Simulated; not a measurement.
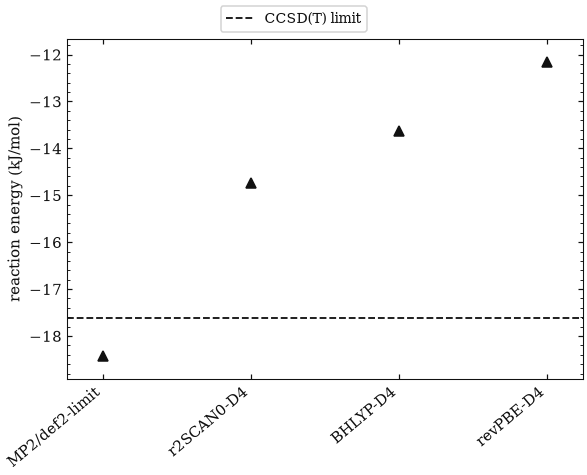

Electronic reaction energy of C₂H₈N₂ (CNCN) → C₂H₈N₂ (NCCN) (SMILES in brackets) at several levels (functionals in def2-TZVPP unless a basis is named), isolated molecules at PBE0-D4 triple-zeta geometries, minima by their frequencies, no zero-point or thermal terms. The line is frozen-core CCSD(T) at the basis limit (MP2 extrapolated from triple and quadruple zeta, plus CCSD(T) less MP2 in a smaller set).

What range do the values span, the line included?

Answer. From −18.4 kJ/mol (MP2/def2-limit) to −12.2 kJ/mol (revPBE-D4).

Which level comes closest to the line (CCSD(T) limit), and which misses most?

Answer. Closest MP2/def2-limit (−18.4 kJ/mol), against −17.6 kJ/mol; farthest revPBE-D4 (−12.2 kJ/mol).

Known limits of this run: one conformer of each flexible molecule.
